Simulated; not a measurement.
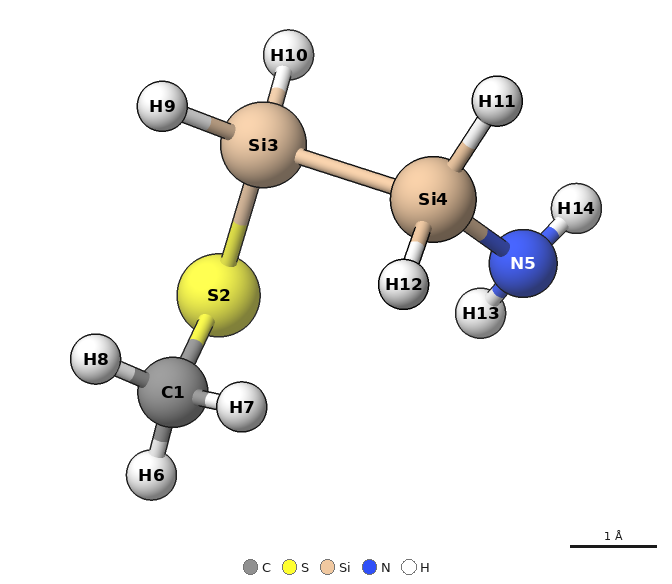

The view is orthographic, and the bar gives the scale. The computed structure is the end point of a PBE-D4/def2-SVP optimisation. No frequency run is at hand to confirm it as a minimum.

Write Cartesian coordinates in Å in the frame of the picture: x to the right, y up, z towards the viewer, origin at the mean of the atomic positions.

```xyz
14
CH9NSSi2
C   -1.74  -1.57  -0.09
S   -1.21  -0.44  -1.44
Si  -0.68   1.31  -0.26
Si   1.30   0.68   0.85
N    2.35  -0.07  -0.34
H   -1.99  -2.54  -0.57
H   -0.94  -1.74   0.65
H   -2.64  -1.19   0.42
H   -1.86   1.76   0.57
H   -0.39   2.36  -1.30
H    2.04   1.82   1.48
H    0.95  -0.31   1.93
H    1.85  -0.65  -1.03
H    2.97   0.57  -0.85
```

Time and hardware: the calculation behind this (14 atoms in its input) took 28 s of wall time on 2 threads of AMD EPYC 7R13. The host was shared, so the time is rough. The program was a development build.
